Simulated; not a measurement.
A series of calculations on CH$_{7}$BN

### Relaxation

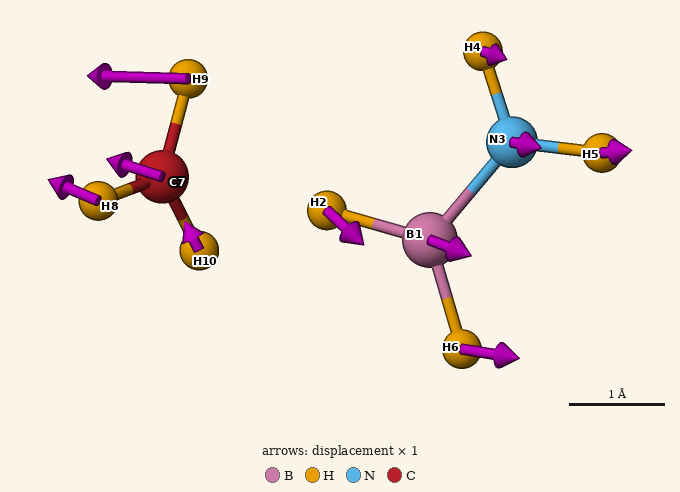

This is a relaxation of CH$_{7}$BN (multiplicity 2). The starting structure is drawn; purple arrows show the displacements, at their true length. The two geometries are superimposed by the best rigid fit.

A ball-and-stick model, seen at a tilt.

The run was meant to prepare an end point of a later path (reaction) calculation, from a guessed geometry; whether the relaxed structure still is that end point isn't judged here.

The calculation used UKS BHLYP/def2-SVP. Set-up: collinear spin; force threshold 0.03 eV/Å; at most 50 steps.

Which element moves most?

Hydrogen: up to 1.34 Å, against 0.73 Å for carbon.

What happened in the run?

After 23 accepted moves (30 points after the start) the energy has fallen by 2.54 kcal/mol. Largest force component: 0.31 eV/Å at the start, 0.015 eV/Å at the end. The line search rejected the trial steps at points 4, 12, 15, 16, 18, 22, 25 of the run, counted from 0. The forces were under the threshold at step 6 (counted from 0), but the run went on from there. The largest move after the best rigid fit is that of H9, 1.34 Å. By element the largest moves are H 1.34 Å, C 0.73 Å, B 0.55 Å, N 0.39 Å. Some distances before and after: B1–H2 1.196 → 1.201 Å. Among the angles between lasting bonds that change: B1–N3–H4 120.3° → 123.2°, H2–B1–N3 116.9° → 119.3°, B1–N3–H5 125.5° → 123.2°.

Limits of the set-up: the start holds two separate molecules, 2.3 Å apart at their closest, whose relative position is a soft coordinate and is computed without a dispersion correction.

### Relaxation

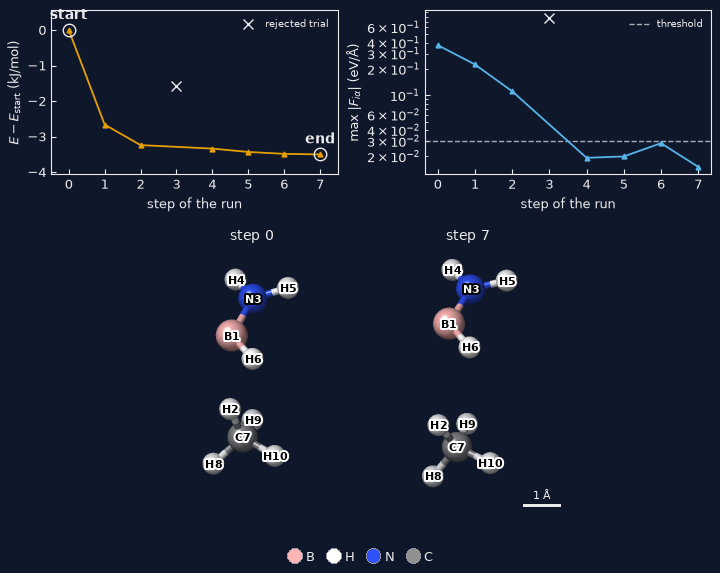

First and last geometry of a relaxation of CH7BN (multiplicity 2), with the history of the run. A ball-and-stick model, seen from a free direction.

The run was meant to prepare an end point of a later path (reaction) calculation, from a guessed geometry; whether the relaxed structure still is that end point isn't judged here.

These are results of an electronic-structure code, UKS BHLYP/def2-SVP, not measurements. (collinear spin; force threshold 0.03 eV/Å; at most 50 steps)

Read the history and describe the run.

It converged. The energy falls by 3.50 kJ/mol in 6 accepted moves (7 points after the start). Largest force component: 0.38 eV/Å at the start, 0.015 eV/Å at the end. The line search rejected the trial step at point 3 of the run, counted from 0. H2 moves most after the best rigid fit: 0.49 Å. Largest moves by element: H 0.49 Å, B 0.37 Å, C 0.30 Å, N 0.28 Å. Among the contacts that change: H2–C7 1.101 → 1.092 Å. The run took 15 s on 2 threads of Arm Neoverse V2, with other jobs on the host, peak memory 0.17 GiB.

Limits of the set-up: the start holds two separate molecules, 2.4 Å apart at their closest, whose relative position is a soft coordinate and is computed without a dispersion correction.

### Path

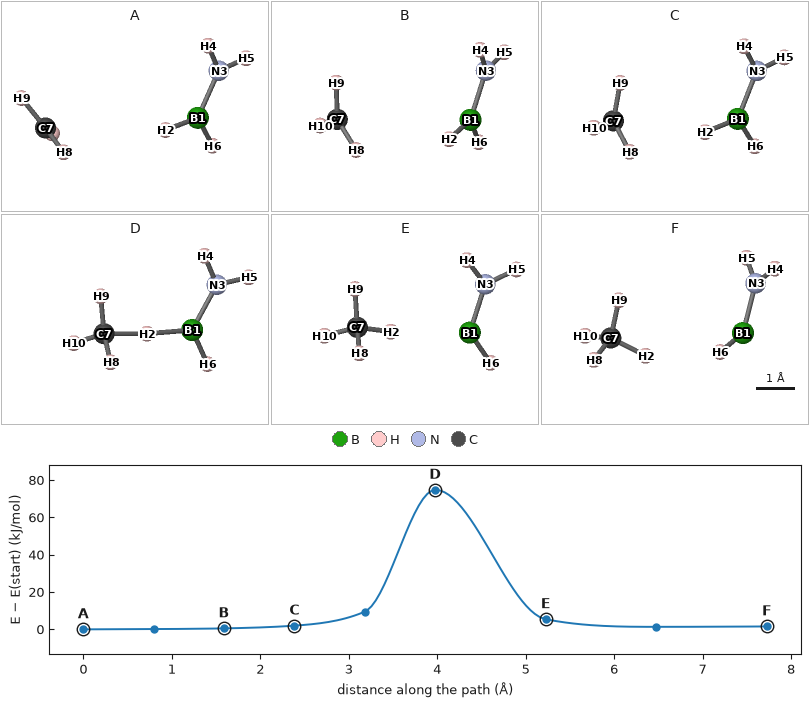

A search for the minimum-energy path of CH7BN (multiplicity 2), made up at the start of BNH$_{4}$ and CH$_{3}$ by the nudged elastic band. Images are numbered from 0 (start) to 8 (end). Frames A to F are images 0, 2, 3, 5, 6, 8. A ball-and-stick model, seen at a tilt.

Method: UKS BHLYP/def2-SVP. Settings: 7 movable images; climbing image; force threshold 0.03 eV/Å; iteration limit 60; starting path through a guess of the saddle point.

### Read off the barrier and say what moves.

A hydrogen atom shifts from one atom to another. Breaking: B1–H2 (1.20 → 1.45 at the top → 3.19 Å). Forming: H2–C7 (3.60 → 1.39 at the top → 1.09 Å). The highest point, image 5, lies 74.8 kJ/mol above the start and 73.2 kJ/mol above the end; the end is at +1.6 kJ/mol relative to the start. The band converged in 45 iterations, with a climbing image at the top.

Limits of the set-up: the start holds two separate molecules, 3.1 Å apart at their closest, whose relative position is a soft coordinate and is computed without a dispersion correction.

Cost: 7.4 min on 2 threads of Arm Neoverse V2, on a shared host, peak memory 0.2 GiB.
